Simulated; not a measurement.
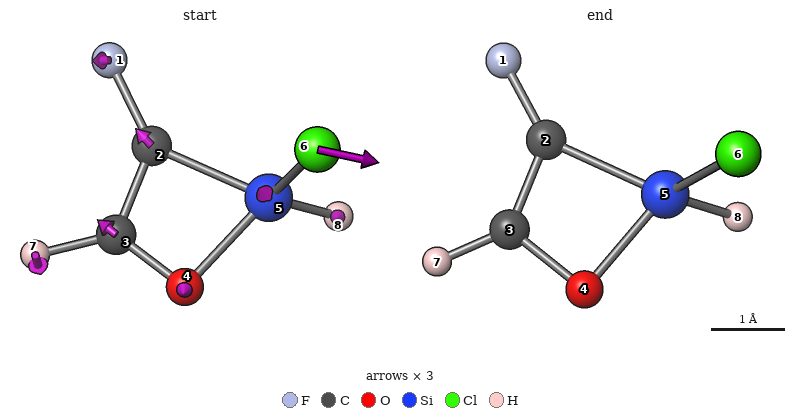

The structure of C$_{2}$H$_{2}$ClFOSi (coarse preliminary run) before (left) and after (right) a relaxation, at one scale. The purple arrows give the displacements, magnified 3 times.

The picture is a ball-and-stick view, seen at a tilt.

The start comes from a force field.

Method: RKS PBE-D4/def2-SVP. (force threshold 0.03 eV/Å; at most 200 steps)

### Describe what moved and what it gained.

Over 7 geometry steps the energy falls by 0.948 eV. Largest force component: 7.1 eV/Å at the start, 0.019 eV/Å at the end. The largest move after the best rigid fit is that of Cl6, 0.30 Å. Largest moves by element: Cl 0.30 Å, H 0.17 Å, C 0.12 Å, Si 0.12 Å, F 0.11 Å, O 0.09 Å. Near-neighbour distances that change, for instance: C3–O4 1.240 → 1.403 Å, C2–Si5 1.801 → 1.862 Å, C3–H7 1.154 → 1.103 Å, Si5–H8 1.442 → 1.493 Å. Among the angles between lasting bonds that change: C2–Si5–Cl6 109.1° → 120.8°, Cl6–Si5–H8 118.6° → 108.3°, O4–C3–H7 127.4° → 117.9°. Cost: 9 s on 4 threads of AMD EPYC 7B13, on a shared host.
